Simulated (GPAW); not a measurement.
# STM contrast on CrGe2N4 monolayer

Aim: Tersoff-Hamann images of CrGe2N4 monolayer at several biases.

Method: GPAW, PAW setups; layer in a repeated cell with vacuum, relaxation of atoms and in-plane cell, in the first sound run; inputs show where later runs differ, in GPAW 26.7.0.

### 1. Set-up

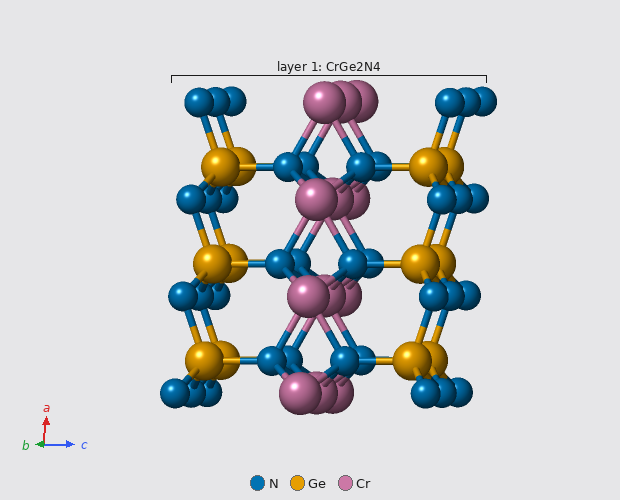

The cell as given, from the side, with the c axis across the page (nitrogen blue, germanium orange, chromium pink). 3×2×1 cells are drawn. Bonds to atoms that aren't drawn are left out. Some periodic images of atoms are drawn too.

The cell holds 7 atoms: 4 N, 2 Ge and 1 Cr. Its edges and angles: a = 3.020 Å, b = 3.020 Å, c = 22.855 Å, α = 90.0°, β = 90.0°, γ = 120.0°. Vacuum lies along c.

### 2. Relaxation

Forces are removed first; all later runs use this geometry.

run.py

```python
import json
import numpy as np
from ase import Atoms
from ase.filters import FrechetCellFilter
from ase.optimize import BFGS
from gpaw import GPAW, PW

slab = Atoms(
    ['N', 'Ge', 'N', 'Cr', 'N', 'Ge', 'N'],
    positions=[
        [0.00000, 0.00000, 8.00000],
        [-0.00000, 1.74360, 8.58776],
        [-0.00000, 1.74360, 10.42776],
        [0.00000, 0.00000, 11.42776],
        [-0.00000, 1.74360, 12.42776],
        [-0.00000, 1.74360, 14.26776],
        [0.00000, 0.00000, 14.85553]],
    cell=[[3.02, 0.0, 0.0], [-1.51, 2.6154, 0.0], [0.0, 0.0, 22.8555]],
    pbc=[True, True, True])

slab.calc = GPAW(mode=PW(600), xc='PBE', kpts={'size': (12, 12, 1), 'gamma': True},
                 occupations={'name': 'fermi-dirac', 'width': 0.05}, nbands='200%',
                 convergence={'density': 1e-05}, maxiter=200,
                 symmetry={'tolerance': 1e-3}, txt='slab.txt')
result = {}
# The in-plane cell is free; stress needs a cell that repeats along all three vectors
path = []
opt = BFGS(FrechetCellFilter(slab, mask=[1, 1, 0, 0, 0, 1]), maxstep=0.2)
opt.attach(lambda: path.append((slab.get_potential_energy(), slab.positions.tolist(), slab.get_forces().tolist())))
result['relaxed'] = bool(opt.run(fmax=0.02, steps=45))
result['path'] = path
result['cell'] = slab.cell.tolist()
print('in-plane lattice', slab.cell.cellpar().round(4)[[0, 1, 5]])
energy = slab.get_potential_energy()
fermi = slab.calc.get_fermi_level()
v = slab.calc.get_electrostatic_potential().mean((0, 1)) - fermi
n = slab.calc.get_pseudo_density().mean((0, 1))
L = slab.cell[2, 2]
z = np.arange(len(v)) * L / len(v)
low, high = slab.positions[:, 2].min(), slab.positions[:, 2].max()
below, above = np.interp([low - 5.8, high + 5.8], z, v)
slopes = [np.interp(x, z, np.gradient(v, z)) for x in (low - 5.8, high + 5.8)]
eps = np.array([[slab.calc.get_eigenvalues(k, s) for k in range(len(slab.calc.get_ibz_k_points()))]
                for s in range(slab.calc.get_number_of_spins())]) - fermi
top, bottom = eps[eps < 0].max(), eps[eps > 0].min()
dipole = slab.get_dipole_moment()[2]
print(f'energy {energy:.4f} eV, Fermi level {fermi:.4f} eV, dipole {dipole:.5f} e A')
print(f'potential 5.8 A off the faces, from the Fermi level: lower {below:.4f} eV, upper {above:.4f} eV')
print(f'slope of the potential there: lower {slopes[0]:.5f}, upper {slopes[1]:.5f} eV/A')
print(f'nearest levels on the mesh: {top:.4f} and {bottom:.4f} eV')
print('magnetic moment', round(slab.get_magnetic_moment(), 3))
result.update(energy=energy, fermi=fermi, dipole=dipole, below=below, above=above, slopes=slopes, edges=[top, bottom],
              z=z.tolist(), v=v.tolist(), n=n.tolist(), positions=slab.positions.tolist(),
              forces=slab.get_forces(apply_constraint=False).tolist(), moments=slab.get_magnetic_moments().tolist())
json.dump(result, open('result.json', 'w'))
```

Launch:

```sh
$ OMP_NUM_THREADS=1 OPENBLAS_NUM_THREADS=1 python run.py
```

The program printed:

```text
Step          Energy          fmax
BFGS:    0      -50.889150        2.002349
BFGS:    1      -51.019821        1.096905
BFGS:    2      -51.237603        1.059377
BFGS:    3      -51.344709        1.245389
BFGS:    4      -51.436879        1.050994
BFGS:    5      -51.489727        0.577142
BFGS:    6      -51.505619        0.278679
BFGS:    7      -51.507808        0.175049
BFGS:    8      -51.507158        0.165995
BFGS:    9      -51.503212        0.122828
BFGS:   10      -51.494344        0.101386
BFGS:   11      -51.487723        0.051761
BFGS:   12      -51.487178        0.012141
in-plane lattice [  2.9294   2.9294 120.    ]
energy -51.4865 eV, Fermi level 0.5221 eV, dipole 0.00196 e A
potential 5.8 A off the faces, from the Fermi level: lower 5.8864 eV, upper 5.8846 eV
slope of the potential there: lower -0.00022, upper 0.00113 eV/A
nearest levels on the mesh: -0.1699 and 0.1258 eV
magnetic moment 0.0
```

Run time: 11 min. Hardware: 1 thread of AMD EPYC 9R14 (Zen 4), shared host; peak memory 0.73 GiB.

This run has no spin polarisation, although Cr can carry a moment.

Numbers from this step:

```yaml
dipole_along_the_normal: 0.001960 e·Å
levels_nearest_the_fermi_level_on_the_mesh: -0.1699, 0.1258 eV from the Fermi level
```

The electrostatic potential energy of an electron (without an applied field's), less the Fermi level, planar mean oscillates, so the rows of the table below give means over windows of 1.19 Å about each position, cut where the curve ends. Its maxima inside the range that stand out by 2 % of the span (Å: eV): 9.6: 0.446, 10.8: -6.85, 12.1: -6.85, 13.3: 0.444. Its minima: 8.4: -24.0, 10.3: -12.3, 11.4: -17.9, 12.5: -12.3, 14.5: -24.0.

Table of electrostatic potential energy of an electron (without an applied field's), less the Fermi level, planar mean by z; means over each step:

```csv
z (Å),"electrostatic potential energy of an electron (without an applied field's), less the Fermi level, planar mean (eV)"
0.59,5.89
1.78,5.89
2.97,5.89
4.17,5.88
5.35,5.86
6.54,4.57
7.73,-14.8
8.93,-10.8
10.12,-5.96
11.30,-13.1
12.49,-7.61
13.69,-6.08
14.88,-19.0
16.06,2.85
17.25,5.82
18.44,5.88
19.63,5.88
20.82,5.88
22.01,5.89
```

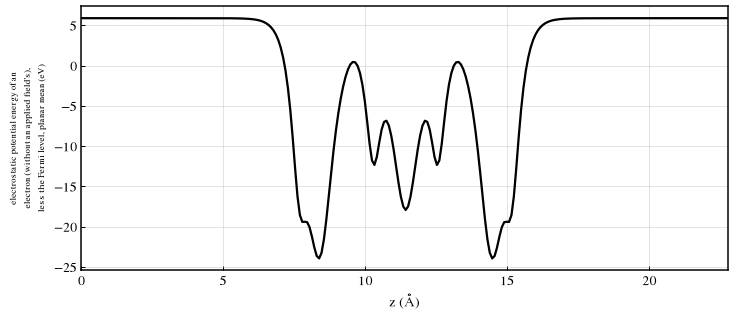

Electrostatic potential energy of an electron (without an applied field's), less the Fermi level, planar mean, plotted against z.

The pseudo valence density, planar mean oscillates, so the rows of the table below give means over windows of 1 Å about each position, cut where the curve ends. Its maxima inside the range that stand out by 2 % of the span (Å: e/Å³): 7.8: 0.905, 8.8: 0.325, 10.5: 0.749, 11.5: 0.613, 12.4: 0.749, 14.1: 0.325, 15.1: 0.905. Its minima: 8.5: 0.132, 9.3: 0.221, 11.0: 0.528, 11.9: 0.528, 13.5: 0.221, 14.4: 0.132.

The pseudo valence density, planar mean by z; means over each step:

```csv
z (Å),"pseudo valence density, planar mean (e/Å³)"
4,1.6e-5
5,4.0e-4
6,0.0116
7,0.291
8,0.628
9,0.255
10,0.542
11,0.604
12,0.623
13,0.468
14,0.250
15,0.694
16,0.201
17,0.00704
18,2.4e-4
19,9.8e-6
```

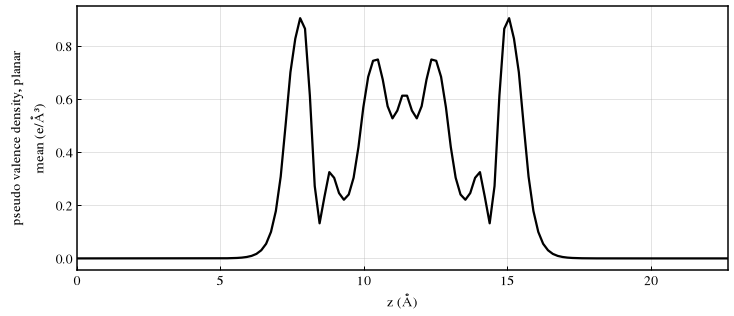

Pseudo valence density, planar mean, plotted against z.

The relaxation lowered the energy of the cell by 0.604 eV (energies extrapolated to zero smearing; the optimiser's log prints free energies). The largest force left on a free atom is 0.012 eV/Å.

### 3. The slab's potential

With the geometry fixed, the planar mean of the potential gives the vacuum level on each side.

This step: GPAW, PAW setups; slab in vacuum (GPAW 26.7.0).

The cell differs from the one that the last finished run ended in (c 22.855 → 23.475 Å).

run.py

```python
import json
import numpy as np
from ase import Atoms
from ase.dft.stm import STM
from gpaw import GPAW, PW

slab = Atoms(
    ['N', 'Ge', 'N', 'Cr', 'N', 'Ge', 'N'],
    positions=[
        [-0.00000, 0.00000, 8.00000],
        [-0.00000, 1.69131, 8.70904],
        [-0.00000, 1.69131, 10.60282],
        [-0.00000, -0.00000, 11.73759],
        [-0.00000, 1.69131, 12.87236],
        [-0.00000, 1.69131, 14.76615],
        [-0.00000, 0.00000, 15.47519]],
    cell=[[2.92943, -0.0, 0.0], [-1.46471, 2.53696, 0.0], [0.0, 0.0, 23.4752]],
    pbc=[True, True, False])

slab.calc = GPAW(mode=PW(500), xc='PBE', kpts={'size': (12, 12, 1), 'gamma': True},
                 occupations={'name': 'fermi-dirac', 'width': 0.05}, nbands='200%',
                 convergence={'density': 1e-05}, maxiter=200,
                 poissonsolver={'dipolelayer': 'xy'},
                 symmetry={'tolerance': 1e-3}, txt='slab.txt')
result = {}
energy = slab.get_potential_energy()
fermi = slab.calc.get_fermi_level()
v = slab.calc.get_electrostatic_potential().mean((0, 1)) - fermi
n = slab.calc.get_pseudo_density().mean((0, 1))
L = slab.cell[2, 2]
z = np.arange(len(v)) * L / len(v)
low, high = slab.positions[:, 2].min(), slab.positions[:, 2].max()
below, above = np.interp([low - 5.8, high + 5.8], z, v)
slopes = [np.interp(x, z, np.gradient(v, z)) for x in (low - 5.8, high + 5.8)]
eps = np.array([[slab.calc.get_eigenvalues(k, s) for k in range(len(slab.calc.get_ibz_k_points()))]
                for s in range(slab.calc.get_number_of_spins())]) - fermi
top, bottom = eps[eps < 0].max(), eps[eps > 0].min()
dipole = slab.get_dipole_moment()[2]
print(f'energy {energy:.4f} eV, Fermi level {fermi:.4f} eV, dipole {dipole:.5f} e A')
print(f'potential 5.8 A off the faces, from the Fermi level: lower {below:.4f} eV, upper {above:.4f} eV')
print(f'slope of the potential there: lower {slopes[0]:.5f}, upper {slopes[1]:.5f} eV/A')
print(f'nearest levels on the mesh: {top:.4f} and {bottom:.4f} eV')
print('magnetic moment', round(slab.get_magnetic_moment(), 3))
result.update(energy=energy, fermi=fermi, dipole=dipole, below=below, above=above, slopes=slopes, edges=[top, bottom],
              z=z.tolist(), v=v.tolist(), n=n.tolist(), positions=slab.positions.tolist(),
              forces=slab.get_forces(apply_constraint=False).tolist(), moments=slab.get_magnetic_moments().tolist())

# Images need the states of the whole zone, up to time reversal
slab.calc = slab.calc.fixed_density(symmetry={'point_group': False}, txt='states.txt', nbands='260%',
                                    convergence={'bands': 'CBM+0.8'})
stm = STM(slab)
result['stm'] = []
for bias in [-0.5, 0.5]:
    height = high + 4.0
    current = stm.get_averaged_current(bias, height)
    x, y, h = stm.scan(bias, current)
    i, f = divmod(height / L * stm.ldos.shape[2], 1)
    I = abs((1 - f) * stm.ldos[:, :, int(i)] + f * stm.ldos[:, :, int(i) + 1])
    print(f'bias {bias} V: mean current at 4.0 A {current:.4e}, corrugation {np.ptp(h):.4f} A')
    result['stm'].append(dict(bias=bias, current=current, h=(h - high).tolist(), I=I.tolist()))
json.dump(result, open('result.json', 'w'))
```

The program printed:

```text
energy -49.8185 eV, Fermi level 0.3814 eV, dipole 0.00135 e A
potential 5.8 A off the faces, from the Fermi level: lower 5.8547 eV, upper 5.8611 eV
slope of the potential there: lower -0.00098, upper 0.00098 eV/A
nearest levels on the mesh: -0.1734 and 0.1269 eV
magnetic moment 0.0
bias -0.5 V: mean current at 4.0 A 1.5762e-07, corrugation 0.1997 A
bias 0.5 V: mean current at 4.0 A 1.0680e-09, corrugation 3.8878 A
```

The job ended after 2.4 min (1 thread; peak memory 0.63 GiB).

This step gave:

```
dipole along the normal                    : 0.001355 e·Å
levels nearest the Fermi level on the mesh : -0.1734, 0.1269 eV from the Fermi level
upper work function                        : 5.861 eV
lower work function                        : 5.855 eV
corrugation -0.5                           : 0.1997 Å
```

The electrostatic potential energy of an electron (without an applied field's), less the Fermi level, planar mean oscillates, so the rows of the table below give means over windows of 1.13 Å about each position, cut where the curve ends. Its maxima inside the range that stand out by 2 % of the span (Å: eV): 10.0: 0.401, 11.1: -6.96, 12.4: -6.95, 13.5: 0.405. Its minima: 8.6: -23.9, 10.6: -12.4, 11.7: -17.9, 12.9: -12.4, 14.8: -23.9.

Table of electrostatic potential energy of an electron (without an applied field's), less the Fermi level, planar mean by z; means over each step:

| z (Å) | electrostatic potential energy of an electron (without an applied field's), less the Fermi level, planar mean (eV) |
| --- | --- |
| 0.56 | 5.86 |
| 1.69 | 5.86 |
| 2.82 | 5.85 |
| 3.95 | 5.85 |
| 5.08 | 5.85 |
| 6.21 | 5.70 |
| 7.34 | -0.465 |
| 8.47 | -20.5 |
| 9.60 | -3.98 |
| 10.73 | -8.27 |
| 11.86 | -13.3 |
| 12.99 | -6.50 |
| 14.12 | -8.37 |
| 15.25 | -18.3 |
| 16.38 | 3.06 |
| 17.52 | 5.79 |
| 18.64 | 5.85 |
| 19.77 | 5.86 |
| 20.90 | 5.86 |
| 22.04 | 5.86 |
| 23.16 | 5.86 |

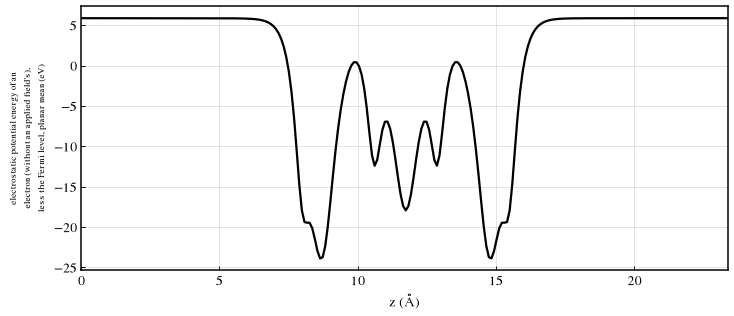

Electrostatic potential energy of an electron (without an applied field's), less the Fermi level, planar mean against z.

The pseudo valence density, planar mean oscillates, so the rows of the table below give means over windows of 2.5 Å about each position, cut where the curve ends. Its maxima inside the range that stand out by 2 % of the span (Å: e/Å³): 8.1: 0.895, 9.2: 0.325, 10.7: 0.752, 11.6: 0.611, 12.8: 0.752, 14.3: 0.325, 15.4: 0.895. Its minima: 8.8: 0.147, 9.6: 0.224, 11.3: 0.532, 12.2: 0.532, 13.9: 0.224, 14.6: 0.147.

The pseudo valence density, planar mean by z; means over each step:

```
z (Å)  pseudo valence density, planar mean (e/Å³)
  2.5                                      1.5e-6
  5.0                                      7.3e-4
  7.5                                       0.367
 10.0                                       0.436
 12.5                                       0.560
 15.0                                       0.446
 17.5                                      0.0206
 20.0                                      6.3e-6
```

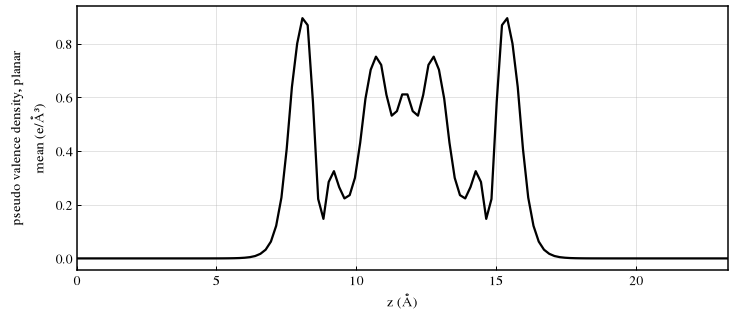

Pseudo valence density, planar mean, plotted against z.

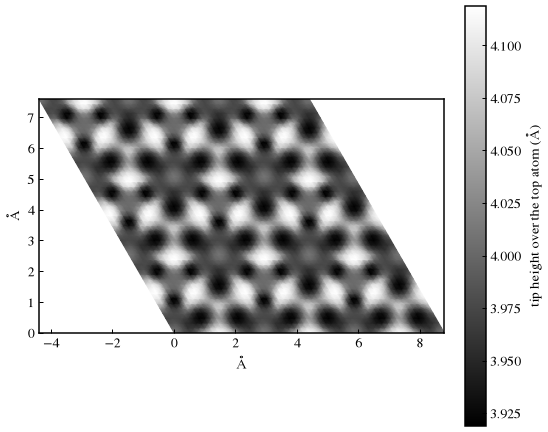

Tip height over the top atom over a1 and a2. Sample bias -0.5 V, constant current at the mean current 4.0 Å over the top atom. The cell is repeated, with its origin at the lower left corner.

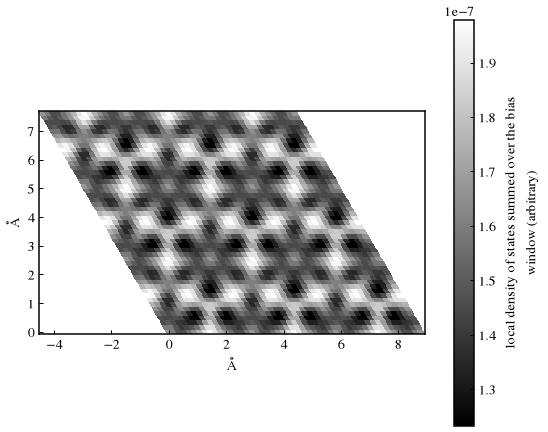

Local density of states summed over the bias window over a1 and a2. Sample bias -0.5 V, constant height 4.0 Å over the top atom. The cell is repeated, with its origin at the lower left corner.

Force by atom:

```csv
atom,x (eV/Å),y (eV/Å),z (eV/Å),size
N1,0.0000,0.0000,-0.0102,0.0102
Ge2,0.0000,0.0000,0.0581,0.0581
N3,0.0000,0.0000,-0.0484,0.0484
Cr4,0.0000,0.0000,0.0000,0.0000
N5,0.0000,0.0000,0.0484,0.0484
Ge6,0.0000,0.0000,-0.0581,0.0581
N7,0.0000,0.0000,0.0102,0.0102
```

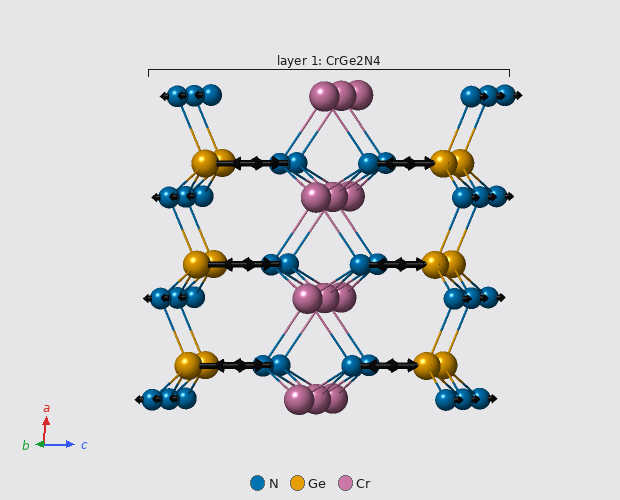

Force as arrows, the longest 0.0581 eV/Å. Bonds to atoms that aren't drawn are left out. 3×2×1 cells are drawn. Some periodic images of atoms are drawn too.

The potential is flat to 9.8e-4 eV/Å where it is read, so the vacuum is wide enough. At 0.5 V the search found no usable constant-current contour near the set height, so the printed corrugation is no image; it is left out.

### 4. A changed run

One more run, with changed settings.

run.py, as its differences from that of step 3:

```diff
@@ -3,3 +3,2 @@
 from ase import Atoms
-from ase.dft.stm import STM
 from gpaw import GPAW, PW
@@ -20,4 +19,4 @@
 slab.calc = GPAW(mode=PW(500), xc='PBE', kpts={'size': (12, 12, 1), 'gamma': True},
-                 occupations={'name': 'fermi-dirac', 'width': 0.05}, nbands='200%',
-                 convergence={'density': 1e-05}, maxiter=200,
+                 occupations={'name': 'fermi-dirac', 'width': 1.0}, nbands='200%',
+                 convergence={'density': 1e-05}, maxiter=50,
                  poissonsolver={'dipolelayer': 'xy'},
@@ -46,16 +45,2 @@
               forces=slab.get_forces(apply_constraint=False).tolist(), moments=slab.get_magnetic_moments().tolist())
-
-# Images need the states of the whole zone, up to time reversal
-slab.calc = slab.calc.fixed_density(symmetry={'point_group': False}, txt='states.txt', nbands='260%',
-                                    convergence={'bands': 'CBM+0.8'})
-stm = STM(slab)
-result['stm'] = []
-for bias in [-0.5, 0.5]:
-    height = high + 4.0
-    current = stm.get_averaged_current(bias, height)
-    x, y, h = stm.scan(bias, current)
-    i, f = divmod(height / L * stm.ldos.shape[2], 1)
-    I = abs((1 - f) * stm.ldos[:, :, int(i)] + f * stm.ldos[:, :, int(i) + 1])
-    print(f'bias {bias} V: mean current at 4.0 A {current:.4e}, corrugation {np.ptp(h):.4f} A')
-    result['stm'].append(dict(bias=bias, current=current, h=(h - high).tolist(), I=I.tolist()))
 json.dump(result, open('result.json', 'w'))
```

The program printed:

```text
gpaw.KohnShamConvergenceError
```

It took 1.8 min on 1 thread; peak memory 0.25 GiB.

No converged result was reached; the numbers in the log don't describe the system.

The fault put into the input: a smearing of electronvolts, under a cap of 50 iterations, which ended the run (width = 1.0).

### 5. Outcome

| Property | Result |
| --- | --- |
| work function, upper and lower face | 5.861 and 5.855 eV |
| dipole along the normal | 0.0014 e Å, near the numerical noise |
| corrugation at -0.5 V | 0.200 Å as printed, 0.092 Å or less without short-wave noise |

In words: At -0.5 V GPAW's map carries short-wave noise, which can't be real at this height: without waves under 1.5 Å it spans 0.092 Å against 0.20 Å printed. The reading below uses the filtered value, which may still be too high. At -0.5 V the tip height varies by 0.092 Å over the cell. Negative sample bias images filled states, positive bias empty ones. The images are of Tersoff-Hamann type: an s-wave tip, no tip-sample forces, heights closer than in a microscope. The small printed dipole stands for a step of -33 meV from the lower to the upper face, and the probes find 6.4 meV; values this small are near the numerical noise of both. The runs had no spin polarisation, so a magnetic state, which thin layers of d-metal atoms can have, wasn't tested. The layer's cell and atoms come from the relaxation; spin-orbit coupling and temperature are left out.

[Logs are printed without paths, hosts, clocks, repeated set-up lines and the standing remarks that a program may print on its own settings, such as how far it seeks lower states.]

[Hosts, paths, dates, database ids (printed as entryN), source tags and the programs' standing remarks are cut or masked in the printed files.]
